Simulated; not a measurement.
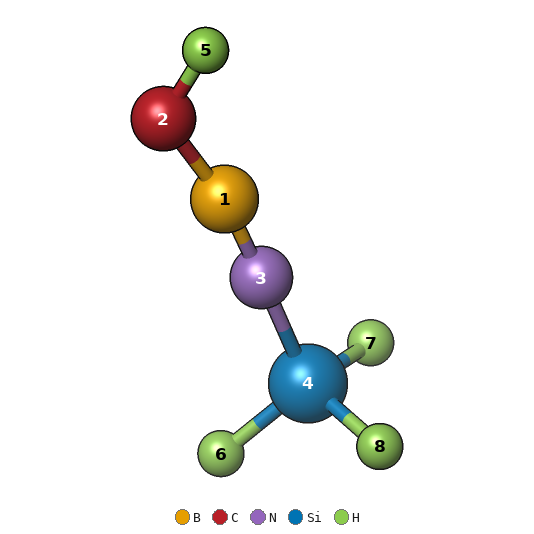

The geometry was computed by an optimisation with PBE-D4/def2-SVP. No frequency run is at hand to confirm it as a minimum.

Give the bond lengths.

| bond | length (Å) |
| --- | --- |
| B1–C2 | 1.479 |
| B1–N3 | 1.292 |
| C2–H5 | 1.112 |
| N3–Si4 | 1.724 |
| Si4–H6 | 1.503 |
| Si4–H7 | 1.506 |
| Si4–H8 | 1.506 |

Run time: the calculation behind this (8 atoms in its input) needed 30 s of wall time on 2 threads of Arm Neoverse V1. The host was shared with other jobs. The program was a development build.
